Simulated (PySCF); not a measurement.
```xyz
19
charge 0, multiplicity 1
N    -2.9365   -0.1641   -1.0721
C    -2.2791    0.5577   -0.0067
C    -0.8021    0.2587    0.0709
C    -0.1058   -0.2012   -1.0514
C     1.2636   -0.4367   -0.9786
C     1.9577   -0.2150    0.2140
C     3.4112   -0.4615    0.2895
O     4.0856   -0.2930    1.2750
C     1.2632    0.2423    1.3420
C    -0.1022    0.4710    1.2685
H    -3.8890    0.1659   -1.1996
H    -2.9903   -1.1571   -0.8530
H    -2.7159    0.4029    1.0025
H    -2.3892    1.6384   -0.2109
H    -0.6651   -0.3694   -1.9737
H     1.8070   -0.7962   -1.8580
H     3.8684   -0.8300   -0.6660
H     1.8240    0.4028    2.2658
H    -0.6446    0.8182    2.1528
```

Work out the structure from the coordinates.

Formula C8H9NO. SMILES: `NCc1ccc(C=O)cc1`. Independent rings (smallest set): 1 of 6 members, 1 of them aromatic. Among its groups: aldehyde, primary amine. This geometry has C1 symmetry. Coordination: 1 N trigonal pyramidal; 1 C tetrahedral; 7 C trigonal planar.

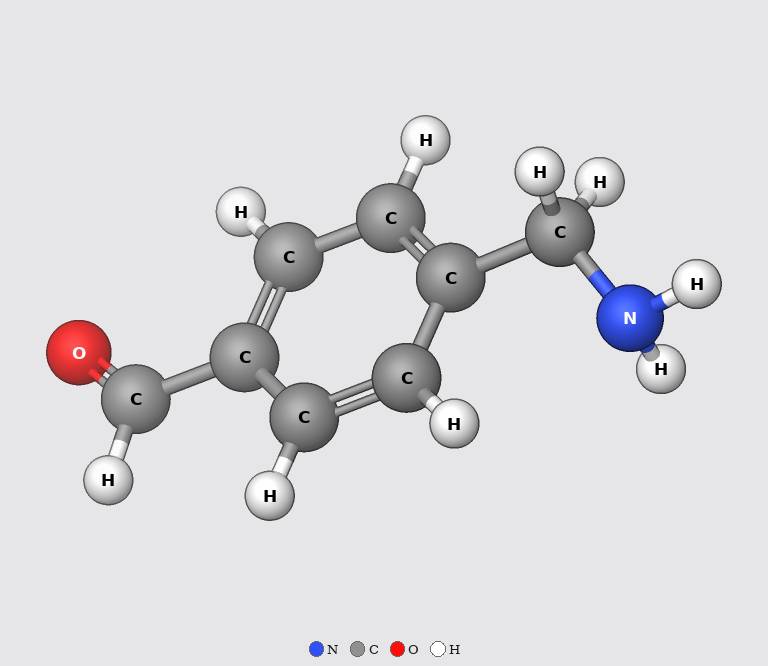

(Drawn from a calculation with PySCF.)

Cost: the PBE0/pcSseg-1 NMR shielding run behind this (19 atoms in its input) took 42 s (wall time) on one thread of Arm Neoverse V1, with a peak memory of 1.2 GiB. The host was shared with other jobs, which can slow a run.
